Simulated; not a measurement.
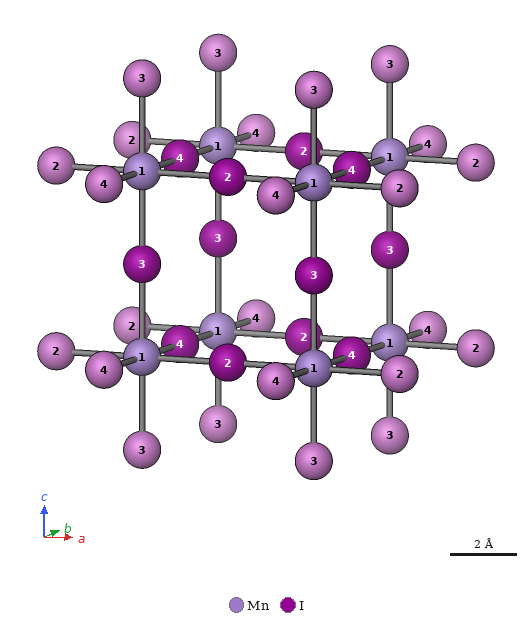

Fig. 1: The structure (ball-and-stick view of the cell of the calculation, seen slightly off an axis; neighbours outside the cell are drawn fainter; atoms are numbered from 1 in the order of the input). An atom can appear more than once, as a periodic image. Near neighbours in the periodic cell (some may lie outside the picture): Mn has 6 I at 2.86 Å; I has 2 Mn at 2.86 Å.

MnI3: single-point calculation

MnI3 (4 atoms in the cell), computed with DFT PBE+U+J, scalar-relativistic, plane waves, PAW, U = 3 eV, J = 0.9 eV on Mn atom 1 d, spin-polarised.

The structure was built on a prototype by a generator; it need not be a known phase. It belongs to a series of runs on one base structure; here: random orbitals: harmonics, high filling. Figures and captions count atoms from 1; the log counts them from 0 in places.

## The program's output
```
Warning: crystal.symmetry: narrowed to the stabiliser of the occupation matrices — unitary ops 48 → 16; lowered by the specified shell (site 0, l: d); largest admitted image defect 8.9e-16, smallest excluded 7.1e-1 — at a splitting's scale: the group the occupation matrices' own texture admits
Mn: projections on atomic orbitals take those of the free atom [Ne] 3s2 3p6 3d5 4s2, of charge +0.00 (hamiltonian.pseudopotentials.projection_atoms); the dataset's partial waves leave at most 9.0e-7 of an orbital's norm unspanned inside its sphere
I: projections on atomic orbitals take those of the free atom [Kr] 4d10 5s2 5p5, of charge +0.00 (hamiltonian.pseudopotentials.projection_atoms); the dataset's partial waves leave at most 9.4e-6 of an orbital's norm unspanned inside its sphere
Engine: dft, aarch64-unknown-linux-gnu
Pseudopotentials: kind: paw
Pseudopotential: Mn, paw, valence charge 15, recommended cutoff 420 eV (normal), Mn.paw
Pseudopotential: I, paw, valence charge 17, recommended cutoff 420 eV (normal), I.paw
Functional definition: PBE
  parameter kappa = 0.804
  parameter beta = 0.06672455060314922
  exchange = pbe_x(kappa = kappa, mu = beta*pi^2/3)
  correlation = pbe_c(beta = beta)
Crystal: 4 atoms, lattice volume = 187.904 Å³
Basis set: ecut = 420 eV, 3743 PW (Γ), exchange–correlation on 80×80×80 points (8 copies of the dense FFT grid, shifted against one another)
Bands: 42, of which v1, the nominal top of the filled ones, is band 33 counted from 1 (32 counted from 0)
Symmetry: 16 space group operations
k-points: 18 of 64
Non-local potential: Mn, projectors of the file, l = 0: 3, l = 1: 2, l = 2: 3, l = 3: 1
Non-local potential: I, projectors of the file, l = 0: 2, l = 1: 2, l = 2: 2, l = 3: 2
PAW form: soft (Blöchl's): semilocal exchange-correlation on the pseudo side does not see the compensation charge
PAW one-centre angular grid: Mn, 590 points (default); XC on 64 Gauss nodes
PAW one-centre angular grid: I, 590 points (default); XC on 64 Gauss nodes
Initial density: superposition of atomic densities (chi_scale 0.1, normalization cell, long waves kept (reshape's long-wave potential 0.02 eV rms))
Starting moments: Σ|m| = 4 μB on 1 of 4 sites
Initial wavefunctions: pseudopotential atomic-orbital guess
Functional: x = pbe(κ = 0.804, μ = 0.2195149727645171), c = pbe(β = 0.06672455060314922)
SCF iter   1: F=—  HF=-26444.891082 eV  |F-HF|=—  |Δ(HF+E_count)|=         —  Δρ=2.20e-1 (↑5.14e-2 ↓2.20e-1)  dr2=1.90e2  dr2_m=1.29e1  M=0.936 μB ∫|m|=0.959 μB  β_m=0.30  ethr=3.10e-3  ⟨swp⟩=8.0  Hψ=6615  notcnv=0  defer=5
preconditioner: auto → none  [metal: Δε(μ)=0.021 eV  Ē_g=9.068 eV  σ=0.050 eV  W_gap=0.23  n_scr=32 (ndim 8)  ℏωp=14.3 eV  f_vac=0.277  D(μ)=8.24/eV (n_scr^D=80)  sad-step TF]
SCF iter   2: F=—  HF=-26444.335396 eV  |F-HF|=—  |Δ(HF+E_count)|=   5.56e-1  Δρ=8.42e-2 (↑8.42e-2 ↓7.81e-2)  dr2=4.14e1  dr2_m=4.75e-1  M=3.969 μB ∫|m|=3.983 μB  β_m=1.00  ethr=3.10e-3  ⟨swp⟩=5.3  Hψ=4234  notcnv=0  defer=100
preconditioner: auto → Resta (q_TF=auto, 2.292 Å⁻¹)  ε∞=3.2  [insulator: Δε(μ)=0.144 eV  Ē_g=9.679 eV  σ=0.050 eV  W_gap=0.79  n_scr=32 (ndim 8)  ℏωp=14.3 eV  f_vac=0.261  D(μ)=0.79/eV (n_scr^D=0)  ε∞_Penn≈3.2]
spin=Collinear: Resta preconditioning applied to the charge; magnetization (m = ρ↑ − ρ↓) channel mixes plain (no charge-response kernel on spin).
SCF iter   3: F=—  HF=-26438.195437 eV  |F-HF|=—  |Δ(HF+E_count)|=    6.14e0  Δρ=5.80e-2 (↑2.96e-2 ↓5.80e-2)  dr2=1.43e1  dr2_m=3.90e-1  M=4.000 μB ∫|m|=4.159 μB  β_m=1.00  ethr=3.10e-3  ⟨swp⟩=4.1  Hψ=3585  notcnv=0  defer=117
SCF iter   4: F=—  HF=-26436.251580 eV  |F-HF|=—  |Δ(HF+E_count)|=    1.94e0  Δρ=1.80e-2 (↑1.80e-2 ↓1.02e-2)  dr2=2.50e-1  dr2_m=2.49e-1  M=3.945 μB ∫|m|=4.300 μB  β_m=1.00  ethr=3.10e-3  ⟨swp⟩=3.6  Hψ=3434  notcnv=0  defer=121
SCF iter   5: F=—  HF=-26436.308511 eV  |F-HF|=—  |Δ(HF+E_count)|=   5.69e-2  Δρ=1.02e-2 (↑7.54e-3 ↓1.02e-2)  dr2=1.51e-1  dr2_m=1.03e-1  M=4.243 μB ∫|m|=4.513 μB  β_m=1.00  ethr=3.79e-4  ⟨swp⟩=2.8  Hψ=2037  notcnv=0  defer=131
SCF iter   6: F=—  HF=-26436.448774 eV  |F-HF|=—  |Δ(HF+E_count)|=   1.40e-1  Δρ=6.54e-3 (↑1.56e-3 ↓6.54e-3)  dr2=1.27e-1  dr2_m=1.28e-2  M=4.335 μB ∫|m|=4.610 μB  β_m=1.00  ethr=2.29e-4  ⟨swp⟩=2.8  Hψ=2911  notcnv=0  defer=131
SCF iter   7: F=—  HF=-26436.547768 eV  |F-HF|=—  |Δ(HF+E_count)|=   9.90e-2  Δρ=3.03e-3 (↑1.21e-3 ↓3.03e-3)  dr2=1.43e-2  dr2_m=6.82e-3  M=4.374 μB ∫|m|=4.651 μB  β_m=0.30  ethr=1.93e-4  ⟨swp⟩=2.1  Hψ=1817  notcnv=0  defer=131
Mixer restart at iter 7: flushing history
spin-set hold released at iteration 7 (site moments contracting): the magnetisation degrees of freedom join the quasi-Newton model from the next iteration; the mixer history was flushed
SCF iter   8: F=—  HF=-26436.629698 eV  |F-HF|=—  |Δ(HF+E_count)|=   8.19e-2  Δρ=3.00e-3 (↑3.00e-3 ↓1.92e-3)  dr2=2.37e-3  dr2_m=1.00e-2  M=4.375 μB ∫|m|=4.665 μB  β_m=0.65  ethr=2.17e-5  ⟨swp⟩=2.1  Hψ=2333  notcnv=0  defer=129
SCF iter   9: F=—  HF=-26436.751374 eV  |F-HF|=—  |Δ(HF+E_count)|=   1.22e-1  Δρ=5.86e-3 (↑5.86e-3 ↓4.79e-3)  dr2=2.25e-1  dr2_m=8.81e-4  M=4.357 μB ∫|m|=4.711 μB  β_m=0.49  ethr=3.60e-6  ⟨swp⟩=3.5  Hψ=3352  notcnv=0  defer=129
SCF iter  10: F=—  HF=-26436.719278 eV  |F-HF|=—  |Δ(HF+E_count)|=   3.21e-2  Δρ=1.29e-3 (↑1.29e-3 ↓9.95e-4)  dr2=2.76e-4  dr2_m=2.22e-3  M=4.375 μB ∫|m|=4.724 μB  β_m=0.75  ethr=3.60e-6  ⟨swp⟩=3.1  Hψ=3544  notcnv=0  defer=125
SCF iter  11: F=—  HF=-26436.720149 eV  |F-HF|=—  |Δ(HF+E_count)|=   8.71e-4  Δρ=2.14e-4 (↑1.46e-4 ↓2.14e-4)  dr2=2.47e-4  dr2_m=1.26e-5  M=4.375 μB ∫|m|=4.733 μB  β_m=0.69  ethr=4.18e-7  ⟨swp⟩=2.2  Hψ=2589  notcnv=0  defer=125
SCF iter  12: F=—  HF=-26436.720142 eV  |F-HF|=—  |Δ(HF+E_count)|=   7.08e-6  Δρ=6.10e-5 (↑6.10e-5 ↓3.40e-5)  dr2=4.55e-6  dr2_m=3.47e-6  M=4.375 μB ∫|m|=4.732 μB  β_m=0.71  ethr=3.74e-7  ⟨swp⟩=2.0  Hψ=1785  notcnv=0  defer=125
SCF iter  13: F=—  HF=-26436.720153 eV  |F-HF|=—  |Δ(HF+E_count)|=   1.06e-5  Δρ=1.52e-5 (↑1.52e-5 ↓1.20e-5)  dr2=6.11e-7  dr2_m=2.54e-7  M=4.375 μB ∫|m|=4.733 μB  β_m=0.84  ethr=6.90e-9  ⟨swp⟩=2.0  Hψ=2508  notcnv=0  defer=125
SCF iter  14: F=—  HF=-26436.720153 eV  |F-HF|=—  |Δ(HF+E_count)|=   4.40e-8  Δρ=3.65e-6 (↑3.65e-6 ↓2.16e-6)  dr2=8.90e-8  dr2_m=5.49e-9  M=4.375 μB ∫|m|=4.733 μB  β_m=0.84  ethr=9.26e-10  ⟨swp⟩=2.4  Hψ=2532  notcnv=0  defer=125
Mixer restart at iter 14: flushing history
SCF iter  15: F=—  HF=-26436.720369 eV  |F-HF|=—  |Δ(HF+E_count)|=         —  Δρ=1.15e-5 (↑1.15e-5 ↓8.80e-6)  dr2=2.21e-7  dr2_m=1.57e-7  M=4.375 μB ∫|m|=4.733 μB  β_m=0.84  ethr=1.35e-10  ⟨swp⟩=2.7  Hψ=2587  notcnv=0  defer=125
SCF iter  16: F=—  HF=-26437.490825 eV  |F-HF|=—  |Δ(HF+E_count)|=   7.70e-1  Δρ=8.09e-3 (↑8.09e-3 ↓1.60e-3)  dr2=1.83e-1  dr2_m=3.19e-2  M=4.441 μB ∫|m|=4.847 μB  β_m=0.11  ethr=1.35e-10  ⟨swp⟩=6.8  Hψ=4592  notcnv=0  defer=125
SCF iter  17: F=—  HF=-26437.489527 eV  |F-HF|=—  |Δ(HF+E_count)|=   1.30e-3  Δρ=6.29e-3 (↑6.29e-3 ↓1.70e-3)  dr2=8.60e-2  dr2_m=2.48e-2  M=4.415 μB ∫|m|=4.857 μB  β_m=0.18  ethr=1.35e-10  ⟨swp⟩=5.6  Hψ=5667  notcnv=0  defer=130
SCF iter  18: F=—  HF=-26437.493371 eV  |F-HF|=—  |Δ(HF+E_count)|=   3.84e-3  Δρ=3.70e-3 (↑3.70e-3 ↓1.70e-3)  dr2=1.73e-2  dr2_m=1.20e-2  M=4.387 μB ∫|m|=4.877 μB  β_m=0.32  ethr=1.35e-10  ⟨swp⟩=6.0  Hψ=6040  notcnv=0  defer=130
SCF iter  19: F=—  HF=-26437.526948 eV  |F-HF|=—  |Δ(HF+E_count)|=   3.36e-2  Δρ=1.41e-3 (↑1.05e-3 ↓1.41e-3)  dr2=1.24e-3  dr2_m=2.17e-3  M=4.378 μB ∫|m|=4.914 μB  β_m=0.54  ethr=1.35e-10  ⟨swp⟩=5.9  Hψ=6067  notcnv=0  defer=130
SCF iter  20: F=—  HF=-26437.541032 eV  |F-HF|=—  |Δ(HF+E_count)|=   1.41e-2  Δρ=3.93e-4 (↑3.93e-4 ↓1.39e-4)  dr2=1.02e-3  dr2_m=4.65e-5  M=4.377 μB ∫|m|=4.953 μB  β_m=0.48  ethr=1.35e-10  ⟨swp⟩=5.3  Hψ=5611  notcnv=0  defer=133
SCF iter  21: F=—  HF=-26437.540883 eV  |F-HF|=—  |Δ(HF+E_count)|=   1.49e-4  Δρ=1.36e-4 (↑1.36e-4 ↓1.27e-4)  dr2=9.75e-5  dr2_m=1.07e-5  M=4.377 μB ∫|m|=4.952 μB  β_m=0.69  ethr=1.35e-10  ⟨swp⟩=4.4  Hψ=4233  notcnv=0  defer=133
SCF iter  22: F=—  HF=-26437.540877 eV  |F-HF|=—  |Δ(HF+E_count)|=   6.87e-6  Δρ=4.83e-5 (↑4.83e-5 ↓2.95e-5)  dr2=5.56e-6  dr2_m=1.67e-6  M=4.376 μB ∫|m|=4.953 μB  β_m=0.80  ethr=1.35e-10  ⟨swp⟩=4.0  Hψ=4171  notcnv=0  defer=133
SCF iter  23: F=—  HF=-26437.540878 eV  |F-HF|=—  |Δ(HF+E_count)|=   1.72e-6  Δρ=1.36e-5 (↑1.36e-5 ↓8.44e-6)  dr2=9.19e-7  dr2_m=1.17e-7  M=4.376 μB ∫|m|=4.954 μB  β_m=0.90  ethr=1.35e-10  ⟨swp⟩=3.0  Hψ=3066  notcnv=0  defer=133
SCF iter  24: F=-26437.540878 eV  HF=-26437.540878 eV  |F-HF|=1.99e-8  |Δ(HF+E_count)|=   8.71e-9  Δρ=1.54e-6 (↑1.54e-6 ↓1.49e-6)  dr2=1.97e-8  dr2_m=1.66e-9  M=4.376 μB ∫|m|=4.954 μB  ethr=1.35e-10  ⟨swp⟩=13.1  Hψ=8590  notcnv=0
WARN: hamiltonian.hubbard: on 1 of 2 specified blocks the occupation matrix of this SCF's result fails the test of the specified filling. At site 0 ↑ (sites count from 0 in the list of atoms of the cell that this SCF solves) the least filled combination of the orbitals specified full has occupation 0.967, and the fullest combination of the orbitals specified empty has occupation 0.967; the filling counts as kept where the first is at least 0.75 and exceeds the second by more than 0.25. The state of this SCF's result may not hold the specified filling, though these bounds can also misjudge a state that does. This warning does not say which state is lower in energy, or whether the specified filling is a self-consistent state at all; see hamiltonian.hubbard.sites[].starting_ns, Limitations, and scf.initial_density.shell_occupations in the input reference
SCF 1 converged in 24 iterations: F = -26437.540878 eV  dr2 = 1.97e-8
  greatest PAW one-centre occupation: 1.003 electrons in one spin orbital (limit 2), on the Mn atom at site 0 (counted from 0), in its partial waves of l = 1
SCF converged after 24 iterations
Magnetization: 4.3762 μB (35.1881 up, 30.8119 down)
Absolute magnetization: 4.9555 μB (∫|ρ↑−ρ↓|, with the PAW one-centre terms)
Spin contamination: 0.4267 ħ² per cell (⟨S²⟩ above its minimum at these occupations)
Per-site moments (μB) at R_I (Å): [(4.454864863885141, 1.181334664125), (-0.07076074937735859, 1.181334664125), (-0.07076734266375063, 1.181334664125), (-0.07076074937736065, 1.181334664125)]
Free energy (F): -26437.540878 eV
Harris-Foulkes:  -26437.540878 eV  (|F-HF|=1.99e-8)
Internal energy: -26437.530977 eV  (E = F + TS)
E sigma→0 (E₀):  -26437.535928 eV
Entropy (-TS):   -0.009901 eV (-2.475 meV/atom)
Fermi energy:    2.690188 eV
--- Per-component energies (eV) ---
  E_band       = -1703.008782
  E_kinetic    = 860.681073
  E_local      = -10906.890764  (includes V_loc(G=0)·N_el)
  E_nonlocal   = -20.523829
  E_hartree    = 5224.400936
  E_xc         = -491.859230
  E_vxc        = -523.074778  (∫ρ·V_xc dr)
  E_hubbard    = 0.437232  (on-site DFT+U / exact-exchange correction)
  E_vhub       = -4.716252  (the Hubbard potential's part of the band-sum identity)
  E_paw        = -15754.900197  (= ΣΔE_a)
  E_vpaw       = -1557.276481  (= ΣTr[D̂ρ^β])
  E_aug_tail   = 0.000011  (compensation charges beyond the density's cutoff)
  E_ewald      = -5348.876210
  E_smearing   = -0.009901  (= −TS)
  E_closure    = -0.000000  (closes the sum)
  Σ components = -26437.540878   (vs F -26437.540878, Δ=0.00e0)
--- DFT+U+J on-site energies (Liechtenstein; fll double counting; per corrected site; eV) ---
  site 0 (l=d): U=3.0000  J=0.9000  Tr N=5.3245  E_int=26.364298  E_dc=25.927066  E_U=0.437232
--- Specified on-site occupations, and those of the state reported ---
  electrons in the specified blocks: 4.0000 specified, 5.3245 found
  site 0 (l=d) ↑: largest change of an orbital's occupation 0.9468; electrons 3.9000 specified, 4.9301 found; spectral distance 0.9481
  site 0 (l=d) ↓: largest change of an orbital's occupation 0.1096; electrons 0.1000 specified, 0.3944 found; spectral distance 0.1609
--- Forces (eV/Å), atoms counted from 1 ---
  atom   1  Mn    -0.00000000     0.00000000     0.00000000
  atom   2  I     -0.00000000    -0.00000000     0.00000000
  atom   3  I      0.00000000     0.00000000     0.00000000
  atom   4  I      0.00000000     0.00000000     0.00000000
  max |Σ_I F_I| component: 1.52e-29 eV/Å
--- Stress (GPa, compression-positive) ---
       -0.367106       0.000000       0.000000
        0.000000      -0.367106       0.000000
        0.000000       0.000000      -0.367121
  P = ⅓ Tr σ = -0.3671 GPa (-3.671 kbar)
--- Band table (eV; the first three rows and the last of 36) ---
  k-point 0 ↑: bands = ["-79.1061", "-47.8412", "-47.8412", "-47.8412", "-41.3185", "-41.3178", "-41.3178", "-41.2735", "-41.2735", "-41.2735", "-41.2716", "-41.2716", "-41.2716", "-41.1597", "-41.1597", "-41.1597", "-41.1597", "-41.1596", "-41.1589", "-9.3470", "-8.5330", "-8.5330", "-1.2658", "-1.2658", "-1.2658", "-0.8163", "-0.8163", "-0.3751", "-0.3751", "-0.3751", "2.1149", "2.1149", "2.1149", "2.4273", "2.4273", "2.4273", "3.6742", "7.7167", "9.4942", "9.4942", "9.4942", "9.6207"]
  k-point 1 ↑: bands = ["-79.1061", "-47.8413", "-47.8412", "-47.8412", "-41.3183", "-41.3178", "-41.3176", "-41.2735", "-41.2732", "-41.2732", "-41.2718", "-41.2718", "-41.2716", "-41.1597", "-41.1597", "-41.1597", "-41.1596", "-41.1595", "-41.1590", "-9.2463", "-8.6112", "-8.5302", "-1.5529", "-1.3157", "-1.3157", "-1.2654", "-0.8162", "-0.2523", "-0.2523", "0.3164", "1.8148", "2.0235", "2.0442", "2.0442", "2.3463", "2.3463", "4.9093", "8.2910", "9.6336", "9.7130", "10.0171", "10.0171"]
  k-point 2 ↑: bands = ["-79.1061", "-47.8415", "-47.8412", "-47.8412", "-41.3183", "-41.3178", "-41.3173", "-41.2735", "-41.2726", "-41.2726", "-41.2724", "-41.2724", "-41.2716", "-41.1597", "-41.1597", "-41.1597", "-41.1596", "-41.1593", "-41.1592", "-9.1033", "-8.7311", "-8.5273", "-1.9398", "-1.3581", "-1.3581", "-1.2649", "-0.8161", "-0.1270", "-0.1270", "0.7913", "1.2929", "1.9264", "1.9264", "1.9369", "2.3073", "2.3073", "6.6588", "8.5600", "9.0415", "9.8161", "10.0625", "10.9095"]
  k-point 17 ↓: bands = ["-74.3206", "-43.1448", "-43.1448", "-43.1448", "-41.3330", "-41.3330", "-41.3329", "-41.2866", "-41.2866", "-41.2866", "-41.2864", "-41.2864", "-41.2864", "-41.1652", "-41.1649", "-41.1648", "-41.1644", "-41.1644", "-41.1643", "-8.7766", "-8.7766", "-8.7766", "-2.0872", "0.4695", "0.4695", "0.4696", "0.8236", "0.8236", "2.9208", "2.9208", "2.9209", "5.4064", "5.4064", "5.4064", "6.3674", "6.3674", "8.0042", "8.0042", "8.0042", "8.0508", "11.7373", "11.7373"]
Occupation matrices written to [file]
--- Löwdin populations: 4 sites ---
  site symbol       q [e]    m [muB]
     0     Mn     13.9371     4.6135
     1      I     17.2918    -0.0942
     2      I     17.2918    -0.0942
     3      I     17.2918    -0.0942
  spilling = 0.002842 (of n_electrons = 66.000000)
--- Occupation matrices: 1 shell (run DFT+U table (all-electron-ortho-atomic); ε = 2.41e-3) ---
  Mn0 d_3D: site group Oh (m-3m)
  Mn0 d_3D up     Tr n = 4.9301  λ = 0.967 0.967 0.999 0.999 0.999  [2× z2 0.50 (Eg 1.00) Eg(1.00) | 3× xz 0.33 (T2g 1.00) T2g(1.00)]
  Mn0 d_3D dn     Tr n = 0.3944  λ = 0.045 0.045 0.045 0.130 0.130  [3× xz 0.33 (T2g 1.00) T2g(1.00) | 2× z2 0.50 (Eg 1.00) Eg(1.00)]
  specified occupation → Mn0 d_3D up: matrix, ‖Δ‖_F = 0.9481, Tr Δ = -1.0301, displaced = 0.5182, d_λ = 0.9481; orbital distance = 0.7071
  specified occupation → Mn0 d_3D dn: matrix, ‖Δ‖_F = 0.1609, Tr Δ = -0.2944, displaced = 0.1472, d_λ = 0.1609; orbital distance = 0.0000
  Tr n, λ and their labels are of the run-group-symmetrised matrices; stabiliser: 48 of 96 elements of G0×{1,Θ} (closed), max defect 1.4e-6 at τ = 5.1e-4
```

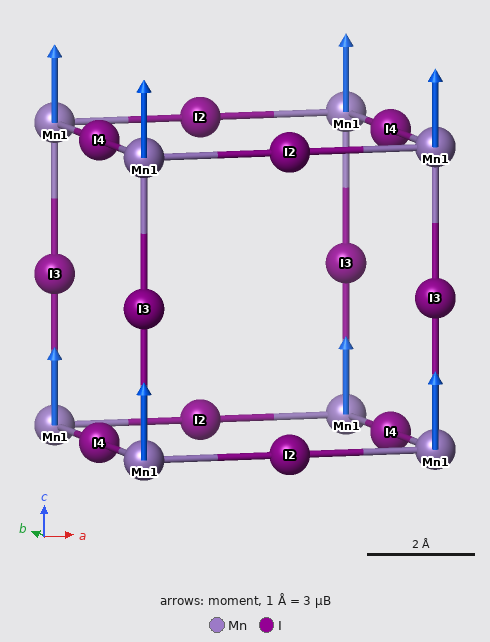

Fig. 2: Magnetic moments of the sites as blue arrows (ball-and-stick view of the cell of the calculation, seen slightly off an axis; atoms are numbered from 1 in the order of the input); small moments hardly show. The run is collinear, so the axis drawn is arbitrary. Site moments: Mn1 (4.45 μB); all 3 I atoms (−0.07 μB). They are counted near the atoms and needn't add up to the moment of the cell.

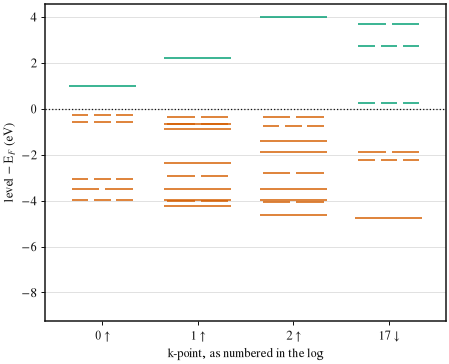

Fig. 3: Kohn–Sham levels near the Fermi level (dotted) at the few k-points that the log prints; levels within 0.02 eV of each other stand side by side. The system is metallic on the full mesh.

The run was set up as follows.

## Input file
```yaml
crystal:
  lattice:
    - [5.72768322, 0.0, 0.0]
    - [0.0, 5.72768322, 0.0]
    - [0.0, 0.0, 5.72768322]
  atoms:
    - { symbol: Mn, position: [0.0, 0.0, 0.0], spin: 4.0 }
    - { symbol: I, position: [0.5, 0.0, 0.0] }
    - { symbol: I, position: [0.0, 0.0, 0.5] }
    - { symbol: I, position: [0.0, 0.5, 0.0] }
basis:
  ecutwfc: 420
  ecutrho_ratio: 4
kpoints:
  mp_grid: { grid: [4, 4, 4] }
hamiltonian:
  xc: pbe
  hubbard:
    sites:
      - { site: 0, l: d, u: 3.0, j: 0.9, starting_ns: [{ spin: up, occupation_matrix: s0up }, { spin: down, occupation_matrix: s0down }] }
    occupation_matrices:
      s0up:
        matrix:
          - [0.02, 0.0, 0.0, 0.0, 0.0]
          - [0.0, 0.97, 0.0, 0.0, 0.0]
          - [0.0, 0.0, 0.97, 0.0, 0.0]
          - [0.0, 0.0, 0.0, 0.97, 0.0]
          - [0.0, 0.0, 0.0, 0.0, 0.97]
      s0down:
        matrix:
          - [0.02, 0.0, 0.0, 0.0, 0.0]
          - [0.0, 0.02, 0.0, 0.0, 0.0]
          - [0.0, 0.0, 0.02, 0.0, 0.0]
          - [0.0, 0.0, 0.0, 0.02, 0.0]
          - [0.0, 0.0, 0.0, 0.0, 0.02]
    ns_hold: until_converged
scf:
  occupations: { method: gaussian, width: 0.05 }
  lower_state_search: "off"
  max_iter: 150
output:
  forces: true
  stress: true
  eigenvalues: true
  populations: true
  hubbard: { sites: [{ site: 0, l: d }] }
magnetization:
  spin_polarized: true
```

Launch command:
```bash
dft run input.yaml --threads 2 --pin off --max-ram 3072MiB --backend cpu --events-out ev --progress --plain --runs-dir out
```

## Results in brief

| quantity | value |
| --- | --- |
| outcome | converged |
| space group (tolerance 0.01 Å) | Pm-3m (221) |
| electrons treated | 66 |
| free energy | −26437.5409 eV |
| Fermi energy | 2.690 eV |
| gap on the k-point mesh | none (metallic) |
| net moment of the cell | 4.38 μB |
| integrated absolute moment | 4.96 μB |
| pressure | −0.37 GPa |
| largest force (length of the vector) | under 0.001 eV/Å |
| hardware | 2 threads of Arm Neoverse N1, 16 GiB of memory available, shared host |
| wall time | 54 s (CPU time 1.7 min) |
| peak memory | 0.62 GiB |

The program warns: the typed occupations were not kept; the occupation matrices lower the symmetry.
